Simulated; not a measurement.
## Simulated STM of Fe monolayer on Ni(111), started ferromagnetic

Aim: Tersoff-Hamann images and vacuum spectra of Fe monolayer on Ni(111), started ferromagnetic.

Main program and level: unnamed code; plane-wave DFT, PBE, built-in PAW, in the first sound run; inputs show where later runs differ.

## (1) Set-up

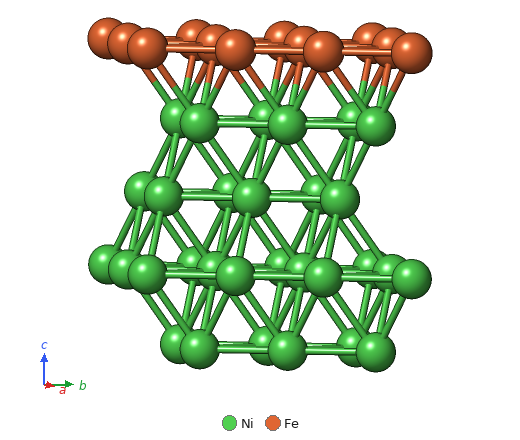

The cell as given, from the side, with the c axis up (nickel green, iron orange). 1×3×1 cells are drawn. Some periodic images of atoms are drawn too.

The cell holds 10 atoms: 8 Ni and 2 Fe. Cell: a = 4.978 Å, b = 2.489 Å, c = 25.129 Å, α = 90.0°, β = 90.0°, γ = 60.0°. Vacuum lies along c.

## (2) Relaxing the slab

The structure is relaxed first, because levels and dipoles at a surface follow the positions of the outer atoms.

Input file input.yaml:

```yaml
crystal:
  lattice:
    - [4.9780317396, 0.0, 0.0]
    - [1.2445079349, 2.1555509736, 0.0]
    - [0.0, 0.0, 25.1290917902]
  atoms:
    - { symbol: Ni, position: [0.33333333, 0.66666667, 0.3382533707], spin: 0.7 }
    - { symbol: Ni, position: [0.83333333, 0.66666667, 0.3382533707], spin: 0.7 }
    - { symbol: Ni, position: [0.0, 0.0, 0.4191266853], spin: 0.7 }
    - { symbol: Ni, position: [0.5, 0.0, 0.4191266853], spin: 0.7 }
    - { symbol: Ni, position: [0.16666667, 0.33333333, 0.5], spin: 0.7 }
    - { symbol: Ni, position: [0.66666667, 0.33333333, 0.5], spin: 0.7 }
    - { symbol: Ni, position: [0.33333333, 0.66666667, 0.5808733147], spin: 0.7 }
    - { symbol: Ni, position: [0.83333333, 0.66666667, 0.5808733147], spin: 0.7 }
    - { symbol: Fe, position: [0.0, 0.0, 0.6617466293], spin: 3.0 }
    - { symbol: Fe, position: [0.5, 0.0, 0.6617466293], spin: 3.0 }
magnetization:
  spin_polarized: true
kpoints:
  mp_grid: { grid: [7, 13, 1] }
hamiltonian:
  xc: pbe
scf:
  occupations: { method: fermi_dirac, width: 0.1 }
  convergence: { dr2_threshold: 1.0e-08 }
efield:
  axis: 3
  dipole_correction: true
  ramp_position: 0.97
  ramp_width: 0.06
relax:
  f_tol: 0.015
  max_steps: 90
  constraints: [{ sites: [0, 1, 2, 3] }]
output:
  write_potential: true
  write_density: true
  volumetric_format: npy
```

Launch:

```console
dft run input.yaml --threads 4 --pin off --max-ram 12288MiB --backend cpu --events-out ev --progress --plain --runs-dir out
```

Numbers of over 12 decimals in the logs are rounded to 6 here.

The log of the run:

```text
Warning: crystal.symmetry: narrowed to the stabiliser of the k-point mesh — unitary ops 4 → 2; excluded 2 operations that carry a point of the 7×13×1 mesh (shift [0, 0, 0]) off the mesh (the run samples exactly the mesh kpoints.mp_grid names, as under crystal.symmetry.detect: false, and its converged state has the mesh's symmetry, not the crystal's; ε∞, the Born charges and the force constants of a linear response (`dielectric:` by the response, `phonons.method: dfpt`) are averaged over those of the crystal's operations that the state keeps within a tolerance, where `mesh_tensors`, `unaveraged_element` or `gamma_mean_max_change_ev_ang2` stands beside them; [rest of the remark cut]
Engine: dft, aarch64-unknown-linux-gnu
Pseudopotentials: kind: paw
Pseudopotential: Ni, paw, valence charge 18, recommended cutoff 420 eV (normal), Ni.paw
Pseudopotential: Fe, paw, valence charge 16, recommended cutoff 420 eV (normal), Fe.paw
Functional definition: PBE
  parameter kappa = 0.804
  parameter beta = 0.066725
  exchange = pbe_x(kappa = kappa, mu = beta*pi^2/3)
  correlation = pbe_c(beta = beta)
Crystal: 10 atoms, lattice volume = 269.645 Å³
Basis set: ecut = 420 eV, 5193 PW (Γ), exchange–correlation on 72×36×360 points (8 copies of the dense FFT grid, shifted against one another)
Bands: 113, of which v1, the nominal top of the filled ones, is band 88 counted from 1 (87 counted from 0)
Symmetry: 2 space group operations
k-points: 46 of 91 (time reversal used)
Non-local potential: Ni, projectors of the file, l = 0: 3, l = 1: 2, l = 2: 3, l = 3: 1
Non-local potential: Fe, projectors of the file, l = 0: 3, l = 1: 2, l = 2: 3, l = 3: 1
PAW form: soft (Blöchl's): semilocal exchange-correlation on the pseudo side does not see the compensation charge
PAW one-centre angular grid: Ni, 590 points (default); XC on 64 Gauss nodes
PAW one-centre angular grid: Fe, 590 points (default); XC on 64 Gauss nodes
Initial density: superposition of atomic densities (neutral atoms: chi_scale 0, normalization atom)
Starting moments: Σ|m| = 11.6 μB on 10 of 10 sites
Initial wavefunctions: pseudopotential atomic-orbital guess
Functional: x = pbe(κ = 0.804, μ = 0.219515), c = pbe(β = 0.066725)
SCF iter   1: F=—  HF=-55668.159290 eV  |F-HF|=—  |Δ(HF+E_count)|=         —  Δρ=3.64e-2 (↑1.27e-2 ↓3.64e-2)  dr2=8.61e0  dr2_m=6.87e-1  M=11.470 μB ∫|m|=11.869 μB  β_m=1.00  ethr=3.10e-3  p=-0.000 e·Å  D=-4.30e-8 V/Å  ΔV_dip=0.00 eV  dr2_dipole=9.00e-2  V_vac-E_F(+/−)=7.35/7.35 eV  ⟨swp⟩=9.2  Hψ=50110  notcnv=0  defer=458
Mixer restart at iter 1: flushing history
efield: sawtooth ramp at fractional position 0.9700 (set: `efield.ramp_position`, or a place that a band, a saddle search or an elastic batch's reference lends), width 0.0600; the density the first Hamiltonian is built on has a dipole p = -0.000 e·Å; the dipole correction subtracts the counter field D = -4.30e-8 V/Å, which shifts the + side's vacuum level by +0.00 eV against the − side's; the planar-averaged density in the ramp window peaks in size at 1.7e-5 e/Å³
preconditioner: auto → LDOS  [metal: Δε(μ)=0.002 eV  Ē_g=7.424 eV  σ=0.100 eV  W_gap=0.00  n_scr=60 (ndim 8)  ℏωp=22.2 eV  f_vac=0.542  D(μ)=17.07/eV (n_scr^D=192)]
spin=Collinear: LDOS preconditioning applied to the charge; magnetization (m = ρ↑ − ρ↓) channel mixes plain (no charge-response kernel on spin).
SCF iter   2: F=—  HF=-55668.737387 eV  |F-HF|=—  |Δ(HF+E_count)|=   5.78e-1  Δρ=1.33e-2 (↑1.33e-2 ↓1.08e-2)  dr2=1.47e0  dr2_m=2.33e-2  M=11.242 μB ∫|m|=12.016 μB  β_m=0.32  ethr=3.10e-3  p=-0.004 e·Å  D=-2.36e-3 V/Å  ΔV_dip=0.06 eV  dr2_dipole=6.87e-2  V_vac-E_F(+/−)=6.53/6.47 eV  ⟨swp⟩=2.3  Hψ=17219  notcnv=0  defer=839
density mixer auto → msr1: a metal under ldos (density of states about μ 3.55 of a free-electron gas's, 60 screened modes)
SCF iter   3: F=—  HF=-55671.860043 eV  |F-HF|=—  |Δ(HF+E_count)|=    3.12e0  Δρ=6.05e-3 (↑6.05e-3 ↓5.78e-3)  dr2=3.93e-1  dr2_m=9.50e-3  M=11.175 μB ∫|m|=11.981 μB  β_m=0.48  ethr=8.38e-4  p=-0.008 e·Å  D=-5.52e-3 V/Å  ΔV_dip=0.14 eV  dr2_dipole=4.62e-3  V_vac-E_F(+/−)=6.15/6.01 eV  ⟨swp⟩=2.6  Hψ=16460  notcnv=0  defer=861
SCF iter   4: F=—  HF=-55674.608344 eV  |F-HF|=—  |Δ(HF+E_count)|=    2.75e0  Δρ=8.52e-3 (↑7.66e-3 ↓8.52e-3)  dr2=4.76e-1  dr2_m=4.71e-3  M=10.948 μB ∫|m|=11.857 μB  β_m=0.71  ethr=2.23e-4  p=-0.003 e·Å  D=-2.17e-3 V/Å  ΔV_dip=0.05 eV  dr2_dipole=1.71e-3  V_vac-E_F(+/−)=5.69/5.64 eV  ⟨swp⟩=2.1  Hψ=16910  notcnv=0  defer=891
SCF iter   5: F=—  HF=-55675.907327 eV  |F-HF|=—  |Δ(HF+E_count)|=    1.30e0  Δρ=5.73e-3 (↑4.12e-3 ↓5.73e-3)  dr2=2.00e-1  dr2_m=4.91e-3  M=10.693 μB ∫|m|=11.686 μB  β_m=0.73  ethr=2.23e-4  p=-0.005 e·Å  D=-3.28e-3 V/Å  ΔV_dip=0.08 eV  dr2_dipole=1.44e-2  V_vac-E_F(+/−)=5.32/5.24 eV  ⟨swp⟩=2.2  Hψ=17729  notcnv=0  defer=893
SCF iter   6: F=—  HF=-55676.032498 eV  |F-HF|=—  |Δ(HF+E_count)|=         —  Δρ=4.87e-3 (↑3.00e-3 ↓4.87e-3)  dr2=4.98e-2  dr2_m=2.40e-2  M=10.392 μB ∫|m|=11.398 μB  β_m=0.73  ethr=1.14e-4  p=-0.001 e·Å  D=-6.26e-4 V/Å  ΔV_dip=0.02 eV  dr2_dipole=7.54e-4  V_vac-E_F(+/−)=5.18/5.16 eV  ⟨swp⟩=2.3  Hψ=18312  notcnv=0  defer=913
SCF iter   7: F=—  HF=-55676.034738 eV  |F-HF|=—  |Δ(HF+E_count)|=   2.24e-3  Δρ=2.06e-3 (↑1.32e-3 ↓2.06e-3)  dr2=2.03e-2  dr2_m=1.48e-3  M=10.370 μB ∫|m|=11.382 μB  β_m=0.70  ethr=2.83e-5  p=0.001 e·Å  D=4.06e-4 V/Å  ΔV_dip=-0.01 eV  dr2_dipole=2.52e-4  V_vac-E_F(+/−)=5.11/5.12 eV  ⟨swp⟩=2.5  Hψ=18444  notcnv=0  defer=913
SCF iter   8: F=—  HF=-55676.037094 eV  |F-HF|=—  |Δ(HF+E_count)|=   2.36e-3  Δρ=1.70e-3 (↑1.50e-3 ↓1.70e-3)  dr2=1.84e-2  dr2_m=4.14e-4  M=10.351 μB ∫|m|=11.367 μB  β_m=0.54  ethr=1.15e-5  p=0.001 e·Å  D=7.91e-4 V/Å  ΔV_dip=-0.02 eV  dr2_dipole=9.88e-4  V_vac-E_F(+/−)=5.07/5.09 eV  ⟨swp⟩=2.8  Hψ=23006  notcnv=0  defer=913
SCF iter   9: F=—  HF=-55676.032279 eV  |F-HF|=—  |Δ(HF+E_count)|=   4.81e-3  Δρ=2.72e-4 (↑2.25e-4 ↓2.72e-4)  dr2=3.36e-4  dr2_m=3.89e-5  M=10.341 μB ∫|m|=11.359 μB  β_m=0.57  ethr=1.05e-5  p=0.002 e·Å  D=1.01e-3 V/Å  ΔV_dip=-0.03 eV  dr2_dipole=1.13e-6  V_vac-E_F(+/−)=5.05/5.07 eV  ⟨swp⟩=2.0  Hψ=14557  notcnv=0  defer=913
SCF iter  10: F=—  HF=-55676.032430 eV  |F-HF|=—  |Δ(HF+E_count)|=   1.51e-4  Δρ=1.52e-4 (↑8.94e-5 ↓1.52e-4)  dr2=1.66e-4  dr2_m=8.51e-6  M=10.340 μB ∫|m|=11.360 μB  β_m=0.56  ethr=1.91e-7  p=0.002 e·Å  D=1.42e-3 V/Å  ΔV_dip=-0.04 eV  dr2_dipole=2.07e-5  V_vac-E_F(+/−)=5.04/5.08 eV  ⟨swp⟩=3.1  Hψ=21799  notcnv=0  defer=913
[...]
SCF iter   8: F=—  HF=-55676.036905 eV  |F-HF|=—  |Δ(HF+E_count)|=   4.11e-7  Δρ=1.25e-5 (↑1.08e-5 ↓1.25e-5)  dr2=2.39e-6  dr2_m=1.18e-7  M=10.353 μB ∫|m|=11.382 μB  β_m=0.51  ethr=3.17e-9  p=0.003 e·Å  D=1.81e-3 V/Å  ΔV_dip=-0.05 eV  dr2_dipole=2.15e-7  V_vac-E_F(+/−)=5.02/5.07 eV  ⟨swp⟩=2.7  Hψ=16843  notcnv=0  defer=925
SCF iter   9: F=—  HF=-55676.036905 eV  |F-HF|=—  |Δ(HF+E_count)|=   8.80e-8  Δρ=7.12e-6 (↑7.12e-6 ↓4.01e-6)  dr2=9.08e-7  dr2_m=4.25e-8  M=10.353 μB ∫|m|=11.383 μB  β_m=0.55  ethr=1.36e-9  p=0.003 e·Å  D=1.85e-3 V/Å  ΔV_dip=-0.05 eV  dr2_dipole=2.70e-7  V_vac-E_F(+/−)=5.02/5.07 eV  ⟨swp⟩=2.0  Hψ=14207  notcnv=0  defer=925
SCF iter  10: F=—  HF=-55676.036905 eV  |F-HF|=—  |Δ(HF+E_count)|=   3.87e-8  Δρ=4.00e-6 (↑2.46e-6 ↓4.00e-6)  dr2=4.87e-8  dr2_m=1.99e-8  M=10.353 μB ∫|m|=11.383 μB  β_m=0.57  ethr=5.16e-10  p=0.003 e·Å  D=1.86e-3 V/Å  ΔV_dip=-0.05 eV  dr2_dipole=1.73e-8  V_vac-E_F(+/−)=5.02/5.07 eV  ⟨swp⟩=1.9  Hψ=12564  notcnv=0  defer=925
SCF iter  11: F=—  HF=-55676.036905 eV  |F-HF|=—  |Δ(HF+E_count)|=   4.20e-8  Δρ=2.93e-6 (↑2.93e-6 ↓2.31e-6)  dr2=7.07e-8  dr2_m=3.67e-9  M=10.353 μB ∫|m|=11.383 μB  β_m=0.43  ethr=2.77e-11  p=0.003 e·Å  D=1.89e-3 V/Å  ΔV_dip=-0.05 eV  dr2_dipole=1.33e-8  V_vac-E_F(+/−)=5.02/5.07 eV  ⟨swp⟩=2.7  Hψ=20549  notcnv=0  defer=925
SCF iter  12: F=—  HF=-55676.036905 eV  |F-HF|=—  |Δ(HF+E_count)|=   3.75e-9  Δρ=1.31e-6 (↑1.31e-6 ↓8.05e-7)  dr2=4.06e-8  dr2_m=1.95e-9  M=10.353 μB ∫|m|=11.383 μB  β_m=0.43  ethr=2.77e-11  p=0.003 e·Å  D=1.89e-3 V/Å  ΔV_dip=-0.05 eV  dr2_dipole=1.83e-8  V_vac-E_F(+/−)=5.02/5.07 eV  ⟨swp⟩=2.0  Hψ=14769  notcnv=0  defer=925
SCF iter  13: F=—  HF=-55676.036905 eV  |F-HF|=—  |Δ(HF+E_count)|=   6.05e-9  Δρ=6.56e-7 (↑6.56e-7 ↓4.86e-7)  dr2=5.69e-9  dr2_m=5.26e-10  M=10.353 μB ∫|m|=11.383 μB  β_m=0.47  ethr=2.31e-11  p=0.003 e·Å  D=1.89e-3 V/Å  ΔV_dip=-0.05 eV  dr2_dipole=1.65e-9  V_vac-E_F(+/−)=5.02/5.07 eV  ⟨swp⟩=1.2  Hψ=10439  notcnv=0  defer=925
SCF iter  14: F=—  HF=-55676.036905 eV  |F-HF|=—  |Δ(HF+E_count)|=   6.02e-9  Δρ=1.47e-6 (↑5.41e-7 ↓1.47e-6)  dr2=2.14e-8  dr2_m=7.61e-10  M=10.353 μB ∫|m|=11.383 μB  β_m=0.44  ethr=3.23e-12  p=0.003 e·Å  D=1.89e-3 V/Å  ΔV_dip=-0.05 eV  dr2_dipole=1.91e-9  V_vac-E_F(+/−)=5.02/5.07 eV  ⟨swp⟩=2.1  Hψ=15333  notcnv=0  defer=925
SCF iter  15: F=—  HF=-55676.036905 eV  |F-HF|=—  |Δ(HF+E_count)|=  9.90e-10  Δρ=1.45e-6 (↑4.47e-7 ↓1.45e-6)  dr2=1.87e-8  dr2_m=7.83e-10  M=10.353 μB ∫|m|=11.383 μB  β_m=0.42  ethr=3.23e-12  p=0.003 e·Å  D=1.89e-3 V/Å  ΔV_dip=-0.05 eV  dr2_dipole=1.95e-10  V_vac-E_F(+/−)=5.02/5.07 eV  ⟨swp⟩=1.1  Hψ=10407  notcnv=0  defer=925
SCF iter  16: F=-55676.036905 eV  HF=-55676.036905 eV  |F-HF|=4.85e-9  |Δ(HF+E_count)|=  3.64e-10  Δρ=7.15e-7 (↑2.45e-7 ↓7.15e-7)  dr2=4.61e-9  dr2_m=1.77e-10  M=10.353 μB ∫|m|=11.383 μB  ethr=3.23e-12  p=0.003 e·Å  D=1.89e-3 V/Å  ΔV_dip=-0.05 eV  dr2_dipole=8.14e-10  V_vac-E_F(+/−)=5.02/5.07 eV  ⟨swp⟩=6.0  Hψ=53918  notcnv=0
SCF 3 converged in 16 iterations: F = -55676.036905 eV  dr2 = 4.61e-9
relax step   3: F+E_penalty+E_count = -55676.03690494 eV  Δ(F+E_penalty+E_count) = -1.484e-3 eV  max|allowed force component| = 9.493e-3 eV/Å  Δτ_max = 0.0162 Å  (16 SCF iters, accepted)
NSCF: frozen V_eff on 46 k-points
the band table was solved once a step of the walk had ended and its energy, with any forces and stress, was formed, with the checks that follow a solve (54976 applications of the Hamiltonian). They found nothing against the state; the energy, forces and stress were not computed again (output.eigenvalues in the input reference)
WARN: The output density's exchange-correlation potential varies sharply where the density is thin. Do not read a vacuum level from v_tot or v_xc, or from such a field of the output density. On a cell that repeats whose density bears no net charge and no dipole along the vacuum's axis use v_es (v_loc + v_h of the components); under efield.dipole_correction with no amplitude use v_es + v_field, which holds any externa [...]
SCF converged after 16 iterations
Magnetization: 10.3534 μB (93.1767 up, 82.8233 down)
Absolute magnetization: 11.3891 μB (∫|ρ↑−ρ↓|, with the PAW one-centre terms)
Spin contamination: 0.2100 ħ² per cell (⟨S²⟩ above its minimum at these occupations)
Per-site moments (μB) at R_I (Å): [(0.710493, 1.026719), (0.710493, 1.026719), (0.702253, 1.025136), (0.702253, 1.025136), (0.631486, 1.025136), (0.631486, 1.025136), (0.718517, 1.026719), (0.718517, 1.026719), (2.579241, 1.026719), (2.579241, 1.026719)]
Free energy (F): -55676.036905 eV
Harris-Foulkes:  -55676.036905 eV  (|F-HF|=4.85e-9)
Internal energy: -55675.524840 eV  (E = F + TS)
E sigma→0 (E₀):  -55675.780873 eV
Entropy (-TS):   -0.512065 eV (-51.206 meV/atom)
Fermi energy:    4.526008 eV
Dipole field:    D = 0.001855 V/Å  (p = 0.002764 e·Å, saw-weighted, corrected)
Work function:   Φ+ = 5.0225 eV   Φ− = 5.0691 eV
Levels:          The Fermi level and band energies are counted from a zero that moves with the ramp; work functions are not
--- Per-component energies (eV) ---
  E_band       = -5098.513700
  E_kinetic    = 2951.809448
  E_local      = -431956.821952  (includes V_loc(G=0)·N_el)
  E_nonlocal   = 5533.449101
  E_hartree    = 212178.460028
  E_xc         = -908.138371
  E_vxc        = -1170.074983  (∫ρ·V_xc dr)
  E_paw        = -15778.580948  (= ΣΔE_a)
  E_vpaw       = -4813.847569  (= ΣTr[D̂ρ^β])
  E_aug_tail   = 0.006120  (compensation charges beyond the density's cutoff)
  E_efield     = 0.000003  (sawtooth field / dipole correction)
  E_vefield    = 0.027027  (∫n·V_field dr)
  E_ewald      = 172304.291731
  E_smearing   = -0.512065  (= −TS)
  E_closure    = 0.000000  (closes the sum)
  Σ components = -55676.036905   (vs F -55676.036905, Δ=0.00e0)
--- Forces (eV/Å), atoms counted from 1 ---
  atom   1  Ni     0.00033685    -0.00086912     0.14913760
  atom   2  Ni     0.00033685    -0.00086912     0.14913760
  atom   3  Ni     0.00004381     0.00018555    -0.14839900
  atom   4  Ni     0.00004381     0.00018555    -0.14839900
  atom   5  Ni    -0.00011675     0.00014888    -0.00479626
  atom   6  Ni    -0.00011675     0.00014888    -0.00479626
  atom   7  Ni    -0.00042947     0.00074359     0.00949257
  atom   8  Ni    -0.00042947     0.00074359     0.00949257
  atom   9  Fe     0.00016549    -0.00020876    -0.00542075
  atom  10  Fe     0.00016549    -0.00020876    -0.00542075
  max |Σ_I F_I| component: 2.83e-5 eV/Å
--- Band table (eV; the first three rows and the last of 92) ---
  k-point 0 ↑: bands = [... 84 lower, 3.7354, 3.8665, 3.8790, 3.8832, 3.8964, 3.8982, 3.9195, 3.9353, ... 21 higher]
  k-point 1 ↑: bands = [... 84 lower, 3.5842, 3.7368, 3.7626, 3.7728, 3.8258, 3.8366, 3.9016, 3.9252, ... 21 higher]
  k-point 2 ↑: bands = [... 84 lower, 3.4642, 3.4973, 3.5360, 3.6447, 3.7404, 3.8877, 3.9146, 3.9250, ... 21 higher]
  k-point 45 ↓: bands = [... 84 lower, 4.2671, 4.2861, 4.4806, 4.4875, 4.6001, 4.6055, 4.9888, 5.0136, ... 21 higher]
--- Relaxed structure (3 steps of the walk, 3 accepted, 0 SCFs on fresh bases) ---
  F+E_penalty+E_count = -55676.03690494 eV   max|allowed force component| = 9.493e-3 eV/Å
  atoms:
    - { symbol: Ni, position: [0.33333333, 0.66666667, 0.338253] }
    - { symbol: Ni, position: [0.833333, 0.666667, 0.338253] }
    - { symbol: Ni, position: [0.0, 0.0, 0.419127] }
    - { symbol: Ni, position: [0.5, 0.0, 0.419127] }
    - { symbol: Ni, position: [0.166269, 0.334145, 0.499862] }
    - { symbol: Ni, position: [0.666269, 0.334145, 0.499862] }
    - { symbol: Ni, position: [0.332713, 0.667965, 0.581815] }
    - { symbol: Ni, position: [0.832713, 0.667965, 0.581815] }
    - { symbol: Fe, position: [-0.000526896, 0.00114911, 0.662943] }
    - { symbol: Fe, position: [0.499473, 0.00114911, 0.662943] }
```

Run time: 7.9 min. Hardware: 4 threads of Arm Neoverse V2, shared host; peak memory 3 GiB.

The steps of the relaxation:

```csv
step,energy less that of the first step (eV),largest force component (eV/Å)
1,0.0000,0.1610
2,-0.0030,0.0955
3,-0.0045,0.0095
```

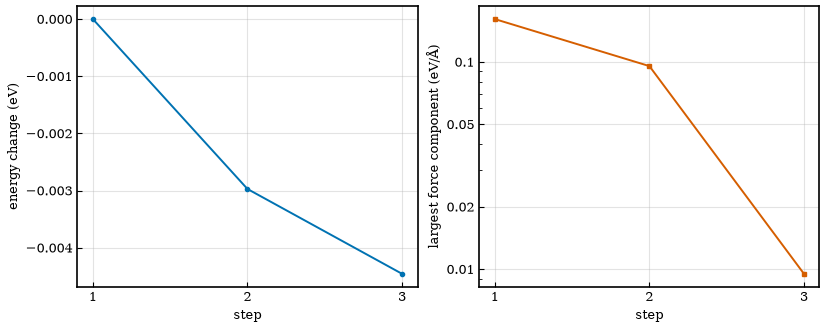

Energy and largest force along the relaxation.

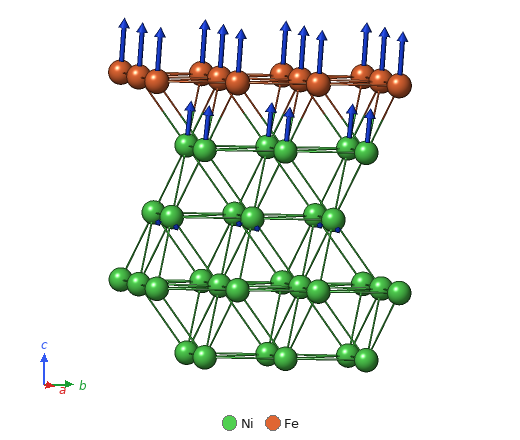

Displacements in the relaxation, exaggerated; the longest in the cell stands for 0.03 Å. 1×3×1 cells are drawn. Some periodic images of atoms are drawn too.

The atoms that moved most (Å):

```csv
atom,dx,dy,dz,length
Fe9,-0.001,0.002,0.030,0.030
Fe10,-0.001,0.002,0.030,0.030
Ni7,-0.001,0.003,0.024,0.024
Ni8,-0.001,0.003,0.024,0.024
```

Numbers from this step:

| Property | Result |
| --- | --- |
| energy at zero smearing | -55675.7809 eV |
| total moment | 10.35 μB |
| work function, upper face | 5.022 eV |
| work function, lower face | 5.069 eV |
| dipole along the normal | 0.002764 e·Å |
| step between the vacuum levels | -0.04661 eV |

Site moment by atom:

```csv
atom,site moment (μB)
Ni1,0.71
Ni2,0.71
Ni3,0.70
Ni4,0.70
Ni5,0.63
Ni6,0.63
Ni7,0.72
Ni8,0.72
Fe9,2.58
Fe10,2.58
```

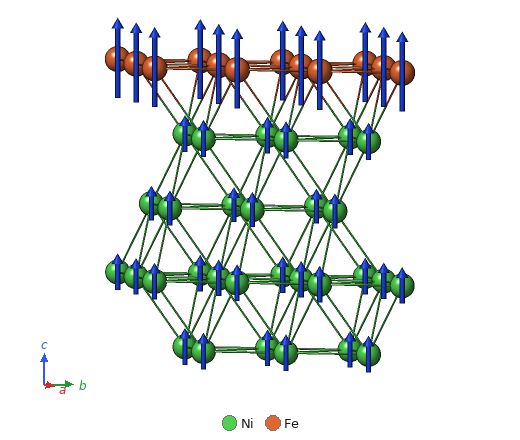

Site moment as arrows, the longest 2.58 μB. Up and down stand for the sign. Arrows give size and sign along the axis of quantisation, drawn up and down the page. Each arrow also spans its atom, so small moments look longer than they are. 1×3×1 cells are drawn. Some periodic images of atoms are drawn too.

The relaxation took 3 steps and lowered the energy by 0.0045 eV; the largest force on the free atoms ends at 0.0095 eV/Å.

The work function of the upper face is 5.02 eV.

[end of part 1 of 4]

[Logs are printed without paths, hosts, clocks, repeated set-up lines and the standing remarks that a program may print on its own settings, such as how far it seeks lower states.]

[Hosts, paths, dates, database ids (printed as entryN), source tags and the programs' standing remarks are cut or masked in the printed files.]
